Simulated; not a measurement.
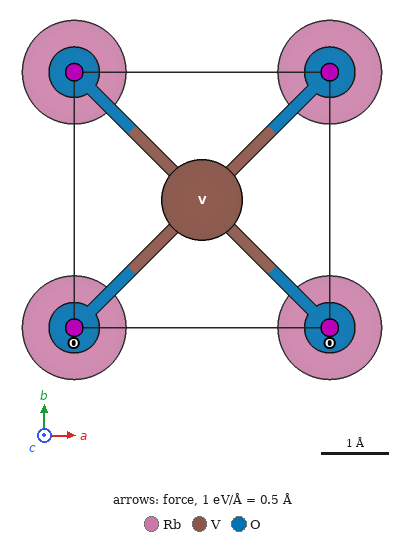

Starting geometry of crystalline RbVO$_{2}$ (a generated structure, set up in P4/mmm) (coarse preliminary run) with the computed forces as purple arrows. A ball-and-stick model of the cell of the calculation, seen along the c axis.

All numbers below come from an electronic-structure code, DFT PBE, scalar-relativistic, plane waves, PAW. Set-up: plane-wave cutoff 420 eV; k-point mesh 4 × 4 × 4; occupations gaussian; smearing width 0.1 eV; collinear spin; cell and atoms relaxed; force threshold 0.04 eV/Å; at most 70 steps.

What follows when this structure is relaxed?

It isn't relaxed: the largest force vector, on O atoms, is 3.30 eV/Å. Measured relative to the changing cell, the final displacements run against the starting forces (cosine between the two patterns −1.00). Over 13 accepted moves (15 points after the start) the energy falls by 1388 meV per atom. The largest force component goes from 3.3 to 0.00049 eV/Å. Pressure: −2.94 GPa at the start and 0.03 GPa at the end. The SCF was repeated twice at an unchanged geometry on a basis and grid sized afresh for the cell, which shifted the energy by 12.0 meV per atom at most. The largest moves relative to the cell, 0.12 Å, are those of O atoms. V and Rb stay in place. The drawn cell changes as follows: a = b 3.851 → 2.724 Å (−29.3 %), c 6.173 → 7.325 Å (+18.7 %); the volume changes by −40.6 %. Some distances before and after: V–V 3.851 → 2.724 Å, Rb–Rb 3.851 → 2.724 Å, O–V 2.853 → 2.233 Å, O–O 1.702 → 2.260 Å. The space group stays P4/mmm (No. 123). The run may lie on a higher electronic state than the lowest, so the end point isn't shown to be the ground-state structure.

Limits of the set-up: the k-point mesh is coarse for a cell with partly filled bands.

Run time: the PBE cell relaxation behind this (4 atoms in its input) took 1.9 min of wall time on one thread of Arm Neoverse V1, with a peak memory of 0.39 GiB. Command: `dft run input.yaml --threads 1 --pin off --max-ram 2560MiB --backend cpu --events-out ev --progress --plain --runs-dir out`. The host was shared, so the time is rough. The program was a development build.
